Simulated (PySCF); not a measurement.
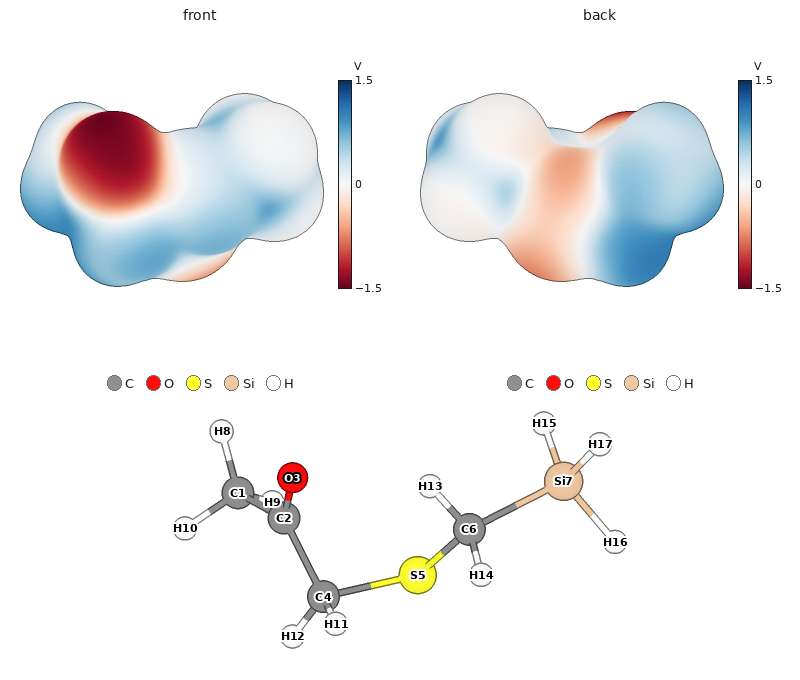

C₄H₁₀OSSi (SMILES CC(=O)CSC[SiH3]). The molecular electrostatic potential painted on the density surface at 0.001 e/bohr³, seen from the front and from behind; red is negative and blue positive. The bare structure is drawn below in the same view.

Geometry: GFN2-xTB.

Level of theory: B3LYP/def2-SVPD, SCF density, gas phase in PySCF 2.14.0.

```xyz
17

C    -2.7117   -0.2273    0.3582
C    -1.5429   -0.7146   -0.4527
O    -1.0812   -1.8266   -0.3584
C    -0.9231    0.3250   -1.3472
S     0.2879    1.1981   -0.2742
C     1.5737   -0.0762   -0.1526
Si    2.8420    0.3873    1.1922
H    -2.9715   -0.9550    1.1223
H    -2.4736    0.7293    0.8172
H    -3.5636   -0.0833   -0.3050
H    -0.3805   -0.1118   -2.1845
H    -1.6307    1.0794   -1.6807
H     1.0781   -1.0166    0.0850
H     2.0403   -0.1659   -1.1333
H     2.1416    0.5419    2.4647
H     3.4984    1.6374    0.8114
H     3.8096   -0.7089    1.2461
```

Which sites attract a positive test charge, and which a negative one?

Answer. A positive charge is drawn to the negative regions and a negative charge to the positive ones. The most negative region (about −1.4 V, or −32 kcal/mol for a unit charge) lies over O3, the most positive (about +1.0 V, or +23 kcal/mol for a unit charge) over H12. O3 is a likely acceptor of a hydrogen bond.

How polar is the molecule by this calculation?

Answer. Its dipole moment is 1.67 D.

Run time: the TDDFT B3LYP/def2-SVPD run behind this (17 atoms in its input) took 99 s on one thread of Arm Neoverse N1, with a peak memory of 0.89 GiB. The host was shared with other jobs, which can slow a run.
